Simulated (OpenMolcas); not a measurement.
# GaGeH5 (SMILES [GaH2][GeH3]): a chain of runs, part 2 of 3

OpenMolcas 26.06. Earlier steps stand in the parts before.

**5. An energy scan at SC-NEVPT2(2,2)/ANO-RCC-VDZP (DKH2, RICD fitting, pt2 variant SC-NEVPT2) (run 4)**

Input file step4.inp:

```
* GaGeH5 NEVPT2
>>> COPY $CurrDir/step2.RasOrb $Project.RasOrb
>>> ForEach K in (1, 2, 3, 4, 5, 6, 7, 8, 9)
&GATEWAY
Coord
$CurrDir/point$K.xyz
Basis
ANO-RCC-VDZP
Group
NoSym
RICD
&SEWARD
&RASSCF
FileOrb
$Project.RasOrb
Spin
1
Nactel
2 0 0
Inactive
33
Ras2
2
OrbListing
Nothing
OrbAppear
Compact
&CASPT2
SC-NEVPT2
Frozen
18
>>> EndDo
```

The run is started by

```console
$ export MOLCAS_MEM=1860
$ pymolcas step4.inp > step4.log
```

Output:

```text
--- Start Module: gateway ---

                                              &GATEWAY

                       available to each process: 1.9 GB of memory, 1 thread

++    Symmetry information:
      ---------------------

                    Character Table for C1

                             E
                    a        1  x, y, xy, Rz, z, xz, Ry, yz, Rx, I
--

++    Basis set information:
      ----------------------

      Basis set label: GA.ANO-RCC...5S4P2D.

      Electronic valence basis set:
      ------------------
      Associated Effective Charge  31.000000 au
      Associated Actual Charge     31.000000 au
      Nuclear Model: Point charge

      Shell  nPrim  nBasis  Cartesian Spherical Contaminant
         s      20       5        X
         p      17       4        X
         d      11       2                 X

      Basis set label: GE.ANO-RCC...5S4P2D.

      Electronic valence basis set:
      ------------------
      Associated Effective Charge  32.000000 au
      Associated Actual Charge     32.000000 au
      Nuclear Model: Point charge

      Shell  nPrim  nBasis  Cartesian Spherical Contaminant
         s      20       5        X
         p      17       4        X
         d      11       2                 X

      Basis set label: H.ANO-RCC...2S1P.

      Electronic valence basis set:
      ------------------
      Associated Effective Charge   1.000000 au
      Associated Actual Charge      1.000000 au
      Nuclear Model: Point charge

      Shell  nPrim  nBasis  Cartesian Spherical Contaminant
         s       8       2        X
         p       4       1        X
--

++    Molecular structure info:
      -------------------------

                    ************************************************
                    **** Cartesian Coordinates / bohr, angstrom ****
                    ************************************************

     Center  Label                x              y              z                     x              y              z
        1      GA1             -0.523377      -2.757035       0.365981             -0.276959      -1.458960       0.193669
        2      GE2              0.694174       1.679097      -0.047491              0.367341       0.888540      -0.025131
        3      H3               1.001366      -4.448982       1.766894              0.529900      -2.354300       0.935000
        4      H4              -3.030098      -3.762558      -0.870277             -1.603459      -1.991060      -0.460531
        5      H5              -0.411883       2.944080      -2.423254             -0.217959       1.557940      -1.282331
        6      H6              -0.295854       3.175571       2.251361             -0.156559       1.680440       1.191369
        7      H7               3.581108       2.043247      -0.110230              1.895041       1.081240      -0.058331

                    ***************************************
                    *    InterNuclear Distances / bohr    *
                    ***************************************

               1 GA1           2 GE2           3 H3            4 H4            5 H5            6 H6
    1 GA1      0.000000
    2 GE2      4.618729        0.000000
    3 H3       2.673964        6.398415        0.000000
    4 H4       2.970365        6.645208        4.866062        0.000000
    5 H5       6.347832        2.909948        8.614638        7.365174        0.000000
    6 H6       6.229144        2.916215        7.749278        8.084452        4.681782        0.000000
    7 H7       6.333742        2.910487        7.233790        8.831371        4.701655        4.678686

               7 H7
    7 H7       0.000000

                    *******************************************
                    *    InterNuclear Distances / angstrom    *
                    *******************************************

               1 GA1           2 GE2           3 H3            4 H4            5 H5            6 H6
    1 GA1      0.000000
    2 GE2      2.444126        0.000000
    3 H3       1.415001        3.385895        0.000000
    4 H4       1.571849        3.516493        2.575009        0.000000
    5 H5       3.359128        1.539878        4.558670        3.897482        0.000000
    6 H6       3.296321        1.543194        4.100741        4.278108        2.477492        0.000000
    7 H7       3.351672        1.540163        3.827957        4.673360        2.488009        2.475854

               7 H7
    7 H7       0.000000

                    **************************************
                    *    Valence Bond Angles / degree    *
                    **************************************
                          Atom centers                 Phi
                      3 H3       1 GA1      4 H4       119.02
                      5 H5       2 GE2      6 H6       106.95
                      5 H5       2 GE2      7 H7       107.76
                      6 H6       2 GE2      7 H7       106.83
--

            Nuclear Potential Energy            295.94494234 au

--- Stop Module: gateway /rc=_RC_ALL_IS_WELL_ ---
--- Module gateway spent 3 seconds ---

--- Start Module: seward ---

                                              &SEWARD

                       available to each process: 1.9 GB of memory, 1 thread

[... 124 lines left out ...]
                                         RASSCF iterations: Energy and convergence statistics
[... 23 lines left out ...]
      conf/sym  11     Coeff  Weight
[... 24 lines left out ...]
      Final state energy(ies):
[... 107 lines left out ...]
      Spin density orbitals for root   1 are written to the SPDORB.1 file
[... 93 lines left out ...]
      Reference energy:       -4042.0605238461
[... 16 lines left out ...]
      Total energy:           -4042.6093354165
[... 286 lines left out ...]
      Convergence after 11 iterations
[... 16 lines left out ...]
      Natural orbitals and occupation numbers for root  1
[... 23 lines left out ...]
::    RASSCF root number  1 Total energy:  -4042.06950699
[... 113 lines left out ...]
 ###    WARNING: User changed nr of frozen orbitals.                         ###
[... 84 lines left out ...]
      Total energy:           -4042.6158402846
[... 15 lines left out ...]
      Reference weight:           0.89117
[... 291 lines left out ...]
      Note: transformation to natural orbitals
[... 12 lines left out ...]
      *                                                    Final results                                                     *
[... 20 lines left out ...]
      Von Neumann Entropy (Root   1) =  0.12683
[... 158 lines left out ...]
      Imaginary shift                            0.00
[... 40 lines left out ...]
      Reference weight:           0.89117
[... 27 lines left out ...]
::    SC-NEVPT2 Root  1     Total energy:  -4042.60962437
[... 280 lines left out ...]
      printout of CI-coefficients larger than  0.05 for root  1
[... 12 lines left out ...]
++    Final optimization conditions:
[... 46 lines left out ...]
      Dipole Moment (debye):
[... 147 lines left out ...]
 Compute H0 matrices for state    1
[... 29 lines left out ...]
  FINAL SC-NEVPT2 RESULT:
[... 210 lines left out ...]
      Nuclear repulsion energy =  290.58448720
[... 91 lines left out ...]
      energy=   -4042.021314
[... 15 lines left out ...]
      RASSCF energy for state  1                  -4042.02131360
[... 113 lines left out ...]
      Natural orbitals for root   1 are written to the RASORB.1 file
[... 92 lines left out ...]
  FINAL PC-NEVPT2 RESULT:
[... 15 lines left out ...]
      Reference energy:       -4042.0213135972
[... 277 lines left out ...]
                                         RASSCF iterations: Energy and convergence statistics
[... 23 lines left out ...]
      conf/sym  11     Coeff  Weight
[... 24 lines left out ...]
      Final state energy(ies):
[... 104 lines left out ...]
      Spin density orbitals for root   1 are written to the SPDORB.1 file
[... 93 lines left out ...]
      Reference energy:       -4041.9922328736
[... 16 lines left out ...]
      Total energy:           -4042.5298183638
[... 285 lines left out ...]
      Convergence after 13 iterations
[... 16 lines left out ...]
      Natural orbitals and occupation numbers for root  1
[... 23 lines left out ...]
::    RASSCF root number  1 Total energy:  -4041.96994885
[... 113 lines left out ...]
 ###    WARNING: User changed nr of frozen orbitals.                         ###
[... 84 lines left out ...]
      Total energy:           -4042.5064600025
[... 15 lines left out ...]
      Reference weight:           0.89091
[... 291 lines left out ...]
      Note: transformation to natural orbitals
[... 12 lines left out ...]
      *                                                    Final results                                                     *
[... 20 lines left out ...]
      Von Neumann Entropy (Root   1) =  0.91523
[... 158 lines left out ...]
      Imaginary shift                            0.00
[... 40 lines left out ...]
      Reference weight:           0.89094
[... 27 lines left out ...]
::    SC-NEVPT2 Root  1     Total energy:  -4042.49340805
[... 280 lines left out ...]
      printout of CI-coefficients larger than  0.05 for root  1
[... 12 lines left out ...]
++    Final optimization conditions:
[... 46 lines left out ...]
      Dipole Moment (debye):
[... 29 lines left out ...]
      Natural Bond Order analysis for root number:  1

++    Natural Bond Order analysis
      ---------------------------
      Based on LoProp computed density
      -------------------------------------------------------------------------------------
      Atom A       Atom B       Bond Order
      -------------------------------------------------------------------------------------
      NBO located      1.003 non-bonded electrons on atom GA1
      NBO located      0.999 non-bonded electrons on atom GA1
      NBO located      0.999 non-bonded electrons on atom GA1
      NBO located      1.001 non-bonded electrons on atom GA1
      NBO located      1.001 non-bonded electrons on atom GA1
      NBO located      1.000 non-bonded electrons on atom GA1
      NBO located      1.000 non-bonded electrons on atom GA1
      NBO located      1.000 non-bonded electrons on atom GA1
      NBO located      1.000 non-bonded electrons on atom GA1
      NBO located      1.000 non-bonded electrons on atom GA1
      NBO located      1.000 non-bonded electrons on atom GA1
      NBO located      1.000 non-bonded electrons on atom GA1
      NBO located      1.000 non-bonded electrons on atom GA1
      NBO located      1.010 non-bonded electrons on atom GE2
      NBO located      1.004 non-bonded electrons on atom GE2
      NBO located      1.003 non-bonded electrons on atom GE2
      NBO located      0.998 non-bonded electrons on atom GE2
      NBO located      0.998 non-bonded electrons on atom GE2
      NBO located      0.999 non-bonded electrons on atom GE2
      NBO located      1.000 non-bonded electrons on atom GE2
      NBO located      1.000 non-bonded electrons on atom GE2
      NBO located      1.000 non-bonded electrons on atom GE2
      NBO located      1.000 non-bonded electrons on atom GE2
      NBO located      1.000 non-bonded electrons on atom GE2
      NBO located      1.000 non-bonded electrons on atom GE2
      NBO located      1.000 non-bonded electrons on atom GE2
      NBO located      1.000 non-bonded electrons on atom GE2
      The remaining    8.492 electrons are to be considered as diffuse
--

--

      Average orbitals are written to the RASORB file
      Natural orbitals for root   1 are written to the RASORB.1 file
      Spin density orbitals for root   1 are written to the SPDORB.1 file

--- Stop Module: rasscf /rc=_RC_ALL_IS_WELL_ ---
--- Module rasscf spent 2 seconds ---

--- Start Module: caspt2 ---

                                              &CASPT2

                       available to each process: 1.9 GB of memory, 1 thread

 ###############################################################################
 ###    WARNING: User changed nr of frozen orbitals.                         ###
 ###############################################################################

++    Wave function specifications:
      -----------------------------

      Number of closed shell electrons          30
      Number of electrons in active shells       2
      Max number of holes in RAS1 space          0
      Max number of electrons in RAS3 space      0
      Number of inactive orbitals               15
      Number of active orbitals                  2
      Number of secondary orbitals              44
      Spin quantum number                      0.0
      State symmetry                             1
      Number of CSFs                             3
      Number of CASSCF root(s) available         1
      NEVPT2 state passed to geometry opt.       1
      A file JOBMIX will be created
      This is a CASSCF or RASSCF reference function
--

++    Orbital specifications:
      -----------------------

      Symmetry species                           1
                                                 a
      Frozen orbitals                           18
      Inactive orbitals                         15
      Active orbitals                            2
      Secondary orbitals                        44
      Deleted orbitals                           0
      Number of basis functions                 79
--

++    NEVPT2 specifications:
      ----------------------

      Type of calculation                        SS-NEVPT2
      Internal contraction for energies          partially and strongly contracted
                                                 (PC-NEVPT2 and SC-NEVPT2)
      Denominator threshold for SC-NEVPT2        1.00E-09
      Fock operator                              state-specific
      0th-order Hamiltonian                      DYALL
      IPEA shift                                 0.00
      Real shift                                 0.00
      Imaginary shift                            0.00
      The input orbitals will be transformed to quasi-canonical
--

--------------------------------------------------------------------------------
 Estimated memory requirements:
  POLY3 :                   250070
  RHS:                      502484
  SIGMA :                   487600
  PRPCTL:                        0
 Available workspace:    232487836

++ NEVPT2 computation for group   1

********************************************************************************
 Multi-State initialization phase begins for group   1
--------------------------------------------------------------------------------
********************************************************************************
 Compute H0 matrices for state    1
--------------------------------------------------------------------------------
--------------------------------------------------------------------------------
 H0 matrices have been computed.

********************************************************************************
  NEVPT2 EQUATION SOLUTION
--------------------------------------------------------------------------------

  Total nr of NEVPT2 parameters:
   Before reduction:      306143
   After  reduction:      299878

 Variance of |WF0>:       3.3436862139
-----------------------------------------------------------------------------------------------------------------------------

  FINAL PC-NEVPT2 RESULT:

      Reference energy:       -4041.9537877283
      E2 (Non-variational):      -0.5354612456
      E2 (Variational):          -0.5354612456
      Total energy:           -4042.4892489739
      Residual norm:              0.0000000000
      Reference weight:           0.89106

      Contributions to the PC-NEVPT2 correlation energy
      Active & Virtual Only:         -0.0000468834
      One Inactive Excited:          -0.0158120456
      Two Inactive Excited:          -0.5196023166

  FINAL SC-NEVPT2 RESULT:

      Reference energy:       -4041.9537877283
      E2 (Non-variational):      -0.5354566577
      E2 (Variational):          -0.5354566577
      Total energy:           -4042.4892443860
      Residual norm:              0.0000000000
      Reference weight:           0.89107

      Contributions to the SC-NEVPT2 correlation energy
      Active & Virtual only:         -0.0000469039
      One Inactive Excited:          -0.0158074781
      Two Inactive Excited:          -0.5196022757

   (Skip denominator check etc. with SC-NEVPT2 wavefunction)

   (Skipping property calculation,
    use PROP keyword to activate)
--

  Total SC-NEVPT2 energies:
::    SC-NEVPT2 Root  1     Total energy:  -4042.48924439

  A NEW JOBIPH FILE NAMED 'JOBMIX' IS PREPARED.
********************************************************************************
--- Stop Module: caspt2 /rc=_RC_ALL_IS_WELL_ ---

>>> END FOREACH

.##################.
.# Happy landing! #.
.##################.

    Timing: Wall=89.32 User=79.74 System=9.45
```

Run time: 90 s. Hardware: 1 thread of Arm Neoverse V1, shared host; peak memory 0.27 GiB.

The scan, from its lowest point:

| H3–Ga1 (Å) | energy (kJ/mol) |
| --- | --- |
| 1.415 | 17.0 |
| 1.572 | 0.0 |
| 1.729 | 16.3 |
| 1.965 | 67.2 |
| 2.279 | 144.8 |
| 2.672 | 225.8 |
| 3.144 | 287.2 |
| 3.773 | 321.4 |
| 4.716 | 332.3 |

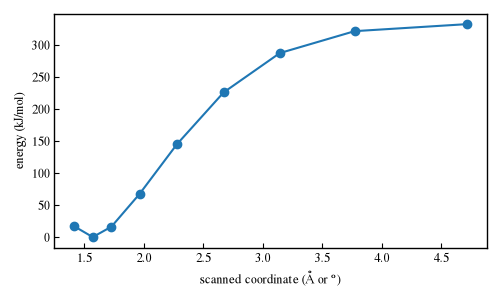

Energy along the scan.

[end of part 2 of 3]
